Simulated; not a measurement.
**Band gap of Ge2MoN4 (MoSi2N4-type monolayer) from density functionals to GW**

Wanted: a ladder of band gaps for Ge2MoN4 (MoSi2N4-type monolayer), cheapest first.

Program: an electronic-structure code. Level of theory: density functionals, hybrids and G0W0, plane waves, PAW. Results are calculated unless marked as measured.

### Step 1. Starting point

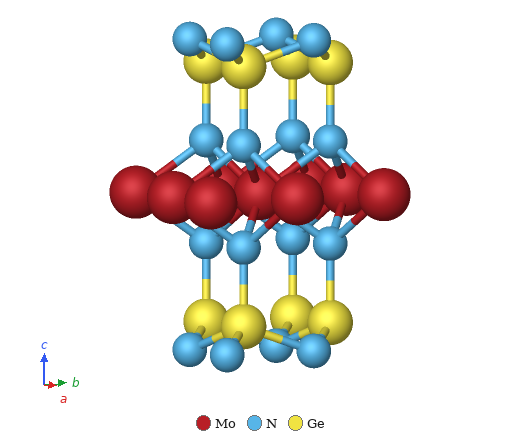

The cell as given, from the side, with the c axis up (molybdenum red, nitrogen blue, germanium yellow). 2×2×1 cells are drawn. Bonds to atoms that aren't drawn are left out. Some periodic images of atoms are drawn too.

The cell holds 7 atoms: 1 Mo, 4 N and 2 Ge. Cell: a = 2.974 Å, b = 2.974 Å, c = 37.700 Å, α = 90.0°, β = 90.0°, γ = 120.0°. Vacuum lies along c.

The structure was relaxed with LDA. The runs that relaxed it are not among those shown. The Coulomb interaction is cut off across the vacuum.

### Step 2. LDA on the 9×9×1 mesh

Levels along a band path, at the cheap level, show where the edges lie and whether the meshes to come will hold them.

This step: DFT, LDA, plane waves, PAW; PAW set soft_1.

Input file input.yaml:

```yaml
crystal:
  lattice:
    - [2.9743497379, 0.0, 0.0]
    - [-1.4871748689, 2.5758624327, 0.0]
    - [0.0, 0.0, 37.7]
  atoms:
    - { symbol: Mo, position: [0.0, 0.0, 0.5] }
    - { symbol: "N", position: [0.3333333333, 0.6666666667, 0.5317146755] }
    - { symbol: "N", position: [0.3333333333, 0.6666666667, 0.4682853245] }
    - { symbol: Ge, position: [0.3333333333, 0.6666666667, 0.5806690192] }
    - { symbol: Ge, position: [0.3333333333, 0.6666666667, 0.4193309808] }
    - { symbol: "N", position: [0.6666666667, 0.3333333333, 0.5964224723] }
    - { symbol: "N", position: [0.6666666667, 0.3333333333, 0.4035775277] }
  periodic: [true, true, false]
kpoints:
  mp_grid: { grid: [9, 9, 1] }
  band_path:
    path:
      - [0, 0, 0]
      - [0.5, 0, 0]
      - [0.3333333333333, 0.3333333333333, 0]
      - [0, 0, 0]
    npoints: 10
hamiltonian:
  xc: lda
  pseudopotentials: { kind: paw, paw: { folder: soft_1 }, xc_functional: pbe }
scf:
  occupations: { method: fermi_dirac, width: 0.02 }
  n_extra_bands: 6
output:
  eigenvalues: true
  write_density: true
  write_potential: true
  elf: true
  volumetric_format: npy
```

Run with:

```console
$ dft run input.yaml --threads 4 --pin off --max-ram 17510MiB --backend cpu --events-out ev --progress --plain --runs-dir out
```

Numbers of over 12 decimals in the logs are rounded to 6 here.

The program printed:

```text
scf.n_extra_bands = 6 over 31 filled bands (N_el = 62.0): the run solves 37 bands
Engine: dft, aarch64-unknown-linux-gnu
Pseudopotentials: kind: paw
Pseudopotential: Mo, paw, valence charge 14, recommended cutoff 420 eV (normal), soft_1/Mo.paw
Pseudopotential: N, paw, valence charge 5, recommended cutoff 420 eV (normal), soft_1/N.paw
Pseudopotential: Ge, paw, valence charge 14, recommended cutoff 420 eV (normal), soft_1/Ge.paw
Functional definition: SPW92
  exchange = slater_x
  correlation = pw_c
Crystal: 7 atoms, lattice volume = 288.839 Å³
Basis set: ecut = 420 eV, 5513 PW (Γ)
Bands: 37, of which v1, the nominal top of the filled ones, is band 31 counted from 1 (30 counted from 0)
Symmetry: 12 space group operations
Space group: P-6m2 (ITA 187), of the structure as read, at distance tolerance 6.6e-5 Å
k-points: 12 of 81 (time reversal used)
Non-local potential: Mo, projectors of the file, l = 0: 3, l = 1: 2, l = 2: 2, l = 3: 1
Non-local potential: N, projectors of the file, l = 0: 2, l = 1: 2, l = 2: 1
Non-local potential: Ge, projectors of the file, l = 0: 2, l = 1: 2, l = 2: 3, l = 3: 1
PAW form: soft (Blöchl's): semilocal exchange-correlation on the pseudo side does not see the compensation charge
PAW frozen core: Mo, regenerated for the run's functional, and the local potential with it (the file was generated under x = pbe(κ = 0.804, μ = 0.219515), c = pbe(β = 0.066725))
PAW frozen core: N, regenerated for the run's functional, and the local potential with it (the file was generated under x = pbe(κ = 0.804, μ = 0.219515), c = pbe(β = 0.066725))
PAW frozen core: Ge, regenerated for the run's functional, and the local potential with it (the file was generated under x = pbe(κ = 0.804, μ = 0.219515), c = pbe(β = 0.066725))
PAW one-centre angular grid: Mo, 590 points (default); XC on 64 Gauss nodes
PAW one-centre angular grid: N, 110 points (default); XC on 64 Gauss nodes
PAW one-centre angular grid: Ge, 590 points (default); XC on 64 Gauss nodes
Initial density: superposition of atomic densities (neutral atoms: chi_scale 0, normalization atom)
Initial wavefunctions: pseudopotential atomic-orbital guess
Functional: x = slater, c = lda
SCF iter   1: F=—  HF=-14781.401486 eV  |F-HF|=—  |Δ(HF+E_count)|=         —  Δρ=9.97e-2  dr2=3.37e1  ethr=3.10e-3  ⟨swp⟩=13.2  Hψ=3016  notcnv=0
preconditioner: auto → Resta (q_TF=auto, 2.111 Å⁻¹)  ε∞=1.8  [insulator: Δε(μ)=1.239 eV  Ē_g=18.149 eV  σ=0.020 eV  W_gap=1.00  n_scr=24 (ndim 8)  ℏωp=16.1 eV  f_vac=0.716  D(μ)=0.00/eV (n_scr^D=0)  ε∞_Penn≈1.8  vacuum switching on, ρ_ref=2.4e-2 e/Å³]
SCF iter   2: F=—  HF=-14775.522619 eV  |F-HF|=—  |Δ(HF+E_count)|=    5.88e0  Δρ=6.89e-2  dr2=2.15e1  ethr=3.10e-3  ⟨swp⟩=5.7  Hψ=1529  notcnv=0  defer=23
preconditioner: auto → LDOS  [insulator: Δε(μ)=0.187 eV  Ē_g=16.779 eV  σ=0.020 eV  W_gap=0.83  n_scr=24 (ndim 8)  ℏωp=16.1 eV  f_vac=0.721  D(μ)=1.03/eV (n_scr^D=8)  ε∞_Penn≈1.9  β→1.0]
SCF iter   3: F=—  HF=-14772.586532 eV  |F-HF|=—  |Δ(HF+E_count)|=    2.94e0  Δρ=1.57e-2  dr2=7.32e-1  ethr=3.10e-3  ⟨swp⟩=4.8  Hψ=1260  notcnv=0  defer=17
SCF iter   4: F=—  HF=-14772.573494 eV  |F-HF|=—  |Δ(HF+E_count)|=   1.30e-2  Δρ=1.20e-2  dr2=8.74e-1  ethr=1.18e-3  ⟨swp⟩=4.7  Hψ=1152  notcnv=0  defer=17
SCF iter   5: F=—  HF=-14772.446066 eV  |F-HF|=—  |Δ(HF+E_count)|=   1.27e-1  Δρ=4.82e-3  dr2=2.36e-1  ethr=1.18e-3  ⟨swp⟩=4.8  Hψ=916  notcnv=0  defer=18
SCF iter   6: F=—  HF=-14772.411682 eV  |F-HF|=—  |Δ(HF+E_count)|=   3.44e-2  Δρ=1.75e-3  dr2=3.29e-2  ethr=3.81e-4  ⟨swp⟩=3.8  Hψ=785  notcnv=0  defer=19
SCF iter   7: F=—  HF=-14772.407780 eV  |F-HF|=—  |Δ(HF+E_count)|=   3.90e-3  Δρ=4.73e-4  dr2=6.63e-4  ethr=5.30e-5  ⟨swp⟩=4.8  Hψ=940  notcnv=0  defer=19
SCF iter   8: F=—  HF=-14772.408015 eV  |F-HF|=—  |Δ(HF+E_count)|=   2.34e-4  Δρ=1.79e-4  dr2=1.05e-4  ethr=1.07e-6  ⟨swp⟩=3.6  Hψ=1091  notcnv=0  defer=19
SCF iter   9: F=—  HF=-14772.408004 eV  |F-HF|=—  |Δ(HF+E_count)|=   1.07e-5  Δρ=8.36e-5  dr2=2.84e-5  ethr=1.70e-7  ⟨swp⟩=3.8  Hψ=1102  notcnv=0  defer=19
SCF iter  10: F=—  HF=-14772.408143 eV  |F-HF|=—  |Δ(HF+E_count)|=   1.39e-4  Δρ=2.03e-5  dr2=1.89e-6  ethr=4.59e-8  ⟨swp⟩=2.8  Hψ=893  notcnv=0  defer=19
SCF iter  11: F=-14772.408143 eV  HF=-14772.408143 eV  |F-HF|=3.61e-8  |Δ(HF+E_count)|=   1.08e-7  Δρ=4.99e-6  dr2=7.16e-8  ethr=1.61e-10  ⟨swp⟩=16.8  Hψ=2888  notcnv=0
SCF 1 converged in 11 iterations: F = -14772.408143 eV  dr2 = 7.16e-8
[...]
NSCF: frozen V_eff on 31 k-points
WARN: The output density's exchange-correlation potential varies sharply where the density is thin. Do not read a vacuum level from v_tot or v_xc, or from such a field of the output density. On a cell that repeats whose density bears no net charge and no dipole along the vacuum's axis use v_es (v_loc + v_h of the components); under efield.dipole_correction with no amplitude use v_es + v_field, which holds any externa [...]
SCF converged after 11 iterations
Free energy (F): -14772.408143 eV
Harris-Foulkes:  -14772.408143 eV  (|F-HF|=3.61e-8)
Internal energy: -14772.408143 eV  (E = F + TS)
E sigma→0 (E₀):  -14772.408143 eV
Fermi energy:    -5.206498 eV
--- Per-component energies (eV) ---
  E_band       = -1456.204482
  E_kinetic    = 1126.408261
  E_local      = -297718.050107  (includes V_loc(G=0)·N_el)
  E_nonlocal   = 750.889148
  E_hartree    = 147945.856631
  E_xc         = -552.337600
  E_vxc        = -649.525221  (∫ρ·V_xc dr)
  E_paw        = -7455.474978  (= ΣΔE_a)
  E_vpaw       = -857.659868  (= ΣTr[D̂ρ^β])
  E_aug_tail   = 0.003548  (compensation charges beyond the density's cutoff)
  E_ewald      = 141125.687310
  E_core_change = 4.609645  (= ΣΔE_core)
  E_smearing   = -0.000000  (= −TS)
  E_closure    = 0.000000  (closes the sum)
  Σ components = -14772.408143   (vs F -14772.408143, Δ=0.00e0)
--- Band table (eV; the first three rows and the last of 12) ---
  k-point 0: bands = [... 27 lower, -8.5023, -8.5023, -7.7114, -5.7120, -3.3876, -3.3225, -2.9656, -2.9656, ... 2 higher]
  k-point 1: bands = [... 27 lower, -8.8115, -8.7065, -7.5370, -5.8225, -3.6103, -3.2837, -2.9674, -2.6342, ... 2 higher]
  k-point 2: bands = [... 27 lower, -9.1534, -9.0869, -7.7108, -6.5961, -3.4042, -3.1203, -3.0142, -1.9072, ... 2 higher]
  k-point 11: bands = [... 27 lower, -8.6922, -8.3733, -8.1519, -6.4251, -4.6876, -2.3215, -1.5596, -0.9734, ... 2 higher]
```

Elapsed: 19 s, on 4 threads of Arm Neoverse N1, shared host; peak memory 0.68 GiB.

The column dr2 measures how far the density is from self-consistency, as an energy; F and HF (Harris–Foulkes) agree once it is small.

Numbers from this step:

| Item | Value |
| --- | --- |
| filled bands | 31 |
| gap | 1.010 eV |
| valence top at | k = (0.050, 0.000, 0.000) |
| conduction bottom at | K |
| least direct gap | 1.738 eV |
| cell height | 37.70 Å |
| thickness between outer atoms | 7.270 Å |
| ionisation potential (top face) | 5.697 eV |
| electron affinity (top face) | 4.687 eV |

The gap is indirect, with the least direct gap 0.73 eV higher.

### Step 3. LDA+SOC on the 9×9×1 mesh

The many-body steps leave out spin-orbit coupling, so its effect is taken from a two-component run, with twice the bands.

This step: DFT, LDA with spin-orbit coupling, plane waves, PAW; PAW set soft_1.

input.yaml: that of step 2 with these lines changed.

```diff
@@ -25,11 +25,10 @@
   xc: lda
-  pseudopotentials: { kind: paw, paw: { folder: soft_1 }, xc_functional: pbe }
+  pseudopotentials: { kind: paw_fr, paw: { folder: soft_1 }, xc_functional: pbe }
 scf:
   occupations: { method: fermi_dirac, width: 0.02 }
-  n_extra_bands: 6
+  n_extra_bands: 12
+magnetization:
+  noncollinear: true
+  spin_orbit: true
 output:
   eigenvalues: true
-  write_density: true
-  write_potential: true
-  elf: true
-  volumetric_format: npy
```

The program printed:

```text
[...]
non-collinear run that drives no moment, with spin-orbit: no starting moment large enough to seed its density (crystal.atoms[].spin), no starting occupations that ask for one, no magnetisation constraint and no magnetic field, so the semilocal B_xc is pinned to zero
Crystal: 7 atoms, lattice volume = 288.839 Å³
Basis set: ecut = 420 eV, 5513 PW (Γ)
Bands: 74, of which v1, the nominal top of the filled ones, is band 62 counted from 1 (61 counted from 0)
Symmetry: 12 space group operations + 12 with time reversal
[...]
k-points: 12 of 81 (time reversal used)
Projection manifold: j_resolved (fully-relativistic pseudo-atomic orbitals)
[...]
site 2: m = (+0.0000, +0.0000, +0.0000) μB, |m| = 0.0000 μB  (R = 0.76 Å)
  site 3: m = (+0.0000, +0.0000, +0.0000) μB, |m| = 0.0000 μB  (R = 0.75 Å)
  site 4: m = (+0.0000, +0.0000, +0.0000) μB, |m| = 0.0000 μB  (R = 0.75 Å)
  site 5: m = (+0.0000, +0.0000, +0.0000) μB, |m| = 0.0000 μB  (R = 0.75 Å)
  site 6: m = (+0.0000, +0.0000, +0.0000) μB, |m| = 0.0000 μB  (R = 0.75 Å)
Free energy (F): -14773.716601 eV
[...]
Internal energy: -14773.716601 eV  (E = F + TS)
E sigma→0 (E₀):  -14773.716601 eV
Fermi energy:    -5.206949 eV
[...]
--- Band table (eV; the first three rows and the last of 12) ---
  k-point 0: bands = [... 58 lower, -7.7118, -7.7118, -5.7121, -5.7121, -3.3918, -3.3918, -3.3227, -3.3227, ... 8 higher]
  k-point 1: bands = [... 58 lower, -7.5375, -7.5375, -5.8227, -5.8227, -3.6134, -3.6134, -3.2847, -3.2847, ... 8 higher]
  k-point 2: bands = [... 58 lower, -7.7112, -7.7112, -6.5954, -6.5954, -3.4159, -3.4159, -3.1210, -3.1210, ... 8 higher]
  k-point 11: bands = [... 58 lower, -8.1546, -8.1473, -6.4941, -6.3544, -4.6898, -4.6869, -2.4046, -2.2405, ... 8 higher]
[key lines of the parts left out:]
SCF converged after 11 iterations
Magnetization: |M| = 0.0000 μB,  M = (+0.0000, +0.0000, +0.0000) μB
```

Elapsed: 2.1 min, on 4 threads; peak memory 2 GiB.

This step gave:

| Property | Result |
| --- | --- |
| filled bands | 62 |
| gap | 1.008 eV |
| valence top at | k = (0.050, 0.000, 0.000) |
| conduction bottom at | K |
| least direct gap | 1.665 eV |
| cell height | 37.70 Å |
| thickness between outer atoms | 7.270 Å |
| ionisation potential (top face) | 5.697 eV |
| electron affinity (top face) | 4.690 eV |

The gap is that of LDA.

### Step 4. HSE06 on the 6×6×1 mesh

HSE06 mixes in a quarter of exact exchange at short range. Exchange couples all pairs of k points, which makes a full band path dear, so levels are read on the mesh and at chosen points.

This step: DFT, HSE06, plane waves, PAW; PAW set soft_1.

input.yaml: that of step 3 with these lines changed.

```diff
@@ -15,20 +15,22 @@
 kpoints:
-  mp_grid: { grid: [9, 9, 1] }
+  mp_grid: { grid: [6, 6, 1] }
   band_path:
     path:
-      - [0, 0, 0]
-      - [0.5, 0, 0]
-      - [0.3333333333333, 0.3333333333333, 0]
-      - [0, 0, 0]
-    npoints: 10
+      - [0.0, 0.0, 0.0]
+      - [0.5, 0.0, 0.0]
+      - [0.3333333333, 0.3333333333, 0.0]
+      - [0.05, 0.0, 0.0]
+    npoints: 1
 hamiltonian:
-  xc: lda
-  pseudopotentials: { kind: paw_fr, paw: { folder: soft_1 }, xc_functional: pbe }
+  xc: hse06
+  pseudopotentials: { kind: paw, paw: { folder: soft_1 } }
 scf:
-  occupations: { method: fermi_dirac, width: 0.02 }
-  n_extra_bands: 12
-magnetization:
-  noncollinear: true
-  spin_orbit: true
+  occupations: { method: fixed }
+  n_extra_bands: 6
+  convergence: { dr2_threshold: 1.0e-10 }
 output:
   eigenvalues: true
+  write_density: true
+  write_potential: true
+  elf: true
+  volumetric_format: npy
```

The program printed:

```text
[...]
davidson cushion auto → on  (no smearing: the cushion is to keep the highest requested band from converging to the state above it; pin scf.eigensolver.cushion to override)
Crystal: 7 atoms, lattice volume = 288.839 Å³
Basis set: ecut = 420 eV, 5513 PW (Γ)
Bands: 37, of which v1, the nominal top of the filled ones, is band 31 counted from 1 (30 counted from 0)
Symmetry: 12 space group operations
[...]
k-points: 7 of 36 (time reversal used)
[...]
k-point 0: bands = [... 27 lower, -8.9940, -8.9940, -8.2167, -5.8148, -2.5368, -2.3753, -2.1754, -2.1754, ... 2 higher]
  k-point 1: bands = [... 27 lower, -9.5447, -9.4607, -8.1270, -6.4219, -2.7948, -2.3617, -2.3452, -1.3816, ... 2 higher]
  k-point 2: bands = [... 27 lower, -9.6430, -9.1963, -8.4314, -7.3219, -2.5994, -2.5392, -2.0855, -1.1048, ... 2 higher]
  k-point 6: bands = [... 27 lower, -9.2887, -9.1540, -8.8653, -6.5365, -4.4247, -1.4732, -0.5409, 0.0310, ... 2 higher]
  the weakly bound empty levels are not read free of the cell's end (exact_exchange)
[key lines of the parts left out:]
Free energy (F): -15086.811326 eV
Fermi energy:    -5.814765 eV
```

Run time: 2.4 min. Hardware: 4 threads; peak memory 4.1 GiB; 9.1 min of CPU time.

This step gave:

```
gap                             : 1.390 eV
valence top at                  : Γ
conduction bottom at            : K
least direct gap                : 2.112 eV
ionisation potential (top face) : 5.815 eV
electron affinity (top face)    : 4.425 eV
```

The gap stands +0.38 eV against LDA.

### Step 5. PBE0 on the 6×6×1 mesh

PBE0 differs from HSE06 by long-range exchange, so the pair shows what that tail is worth.

This step: DFT, PBE0, plane waves, PAW; PAW set soft_1.

input.yaml: that of step 4 with these lines changed.

```diff
@@ -24,3 +24,3 @@
 hamiltonian:
-  xc: hse06
+  xc: pbe0
   pseudopotentials: { kind: paw, paw: { folder: soft_1 } }
@@ -29,3 +29,2 @@
   n_extra_bands: 6
-  convergence: { dr2_threshold: 1.0e-10 }
 output:
```

The program printed:

```text
[...]
Crystal: 7 atoms, lattice volume = 288.839 Å³
Basis set: ecut = 420 eV, 5513 PW (Γ)
Bands: 37, of which v1, the nominal top of the filled ones, is band 31 counted from 1 (30 counted from 0)
Symmetry: 12 space group operations
[...]
k-points: 7 of 36 (time reversal used)
[...]
k-point 0: bands = [... 27 lower, -9.3781, -9.3781, -8.6081, -6.1691, -2.1900, -2.0202, -1.8167, -1.8167, ... 2 higher]
  k-point 1: bands = [... 27 lower, -9.9417, -9.8518, -8.5159, -6.7992, -2.4441, -2.0014, -1.9852, -1.0096, ... 2 higher]
  k-point 2: bands = [... 27 lower, -10.0533, -9.5966, -8.8260, -7.7155, -2.2358, -2.1814, -1.7194, -0.7346, ... 2 higher]
  k-point 6: bands = [... 27 lower, -9.6910, -9.5591, -9.2651, -6.8829, -4.1205, -1.1024, -0.1600, 0.4046, ... 2 higher]
  the weakly bound empty levels are not read free of the cell's end (exact_exchange)
[key lines of the parts left out:]
Free energy (F): -15086.665412 eV
Fermi energy:    -6.169117 eV
```

The job ended after 2.4 min (4 threads; peak memory 4.1 GiB; 9.1 min of CPU time).

This step gave:

- gap: 2.049 eV
- valence top at: Γ
- conduction bottom at: K
- least direct gap: 2.762 eV
- ionisation potential (top face): 6.169 eV
- electron affinity (top face): 4.120 eV

The gap stands +1.04 eV against LDA.

[end of part 1 of 2]

[Paths, hosts, dates, memory and timing lines, banners, echoed tables and standing remarks are left out of the program output.]

[Logs are printed without paths, hosts, clocks, repeated set-up lines and the standing remarks that a program may print on its own settings, such as how far it seeks lower states.]

[Runs of the session that timed out or met a known fault of the program may be left out.]

[Cells called generated may have been cut or substituted from an entry of the Crystallography Open Database or the Materials Project.]

[Hosts, paths, dates, database ids (printed as entryN), source tags and the programs' standing remarks are cut or masked in the printed files.]
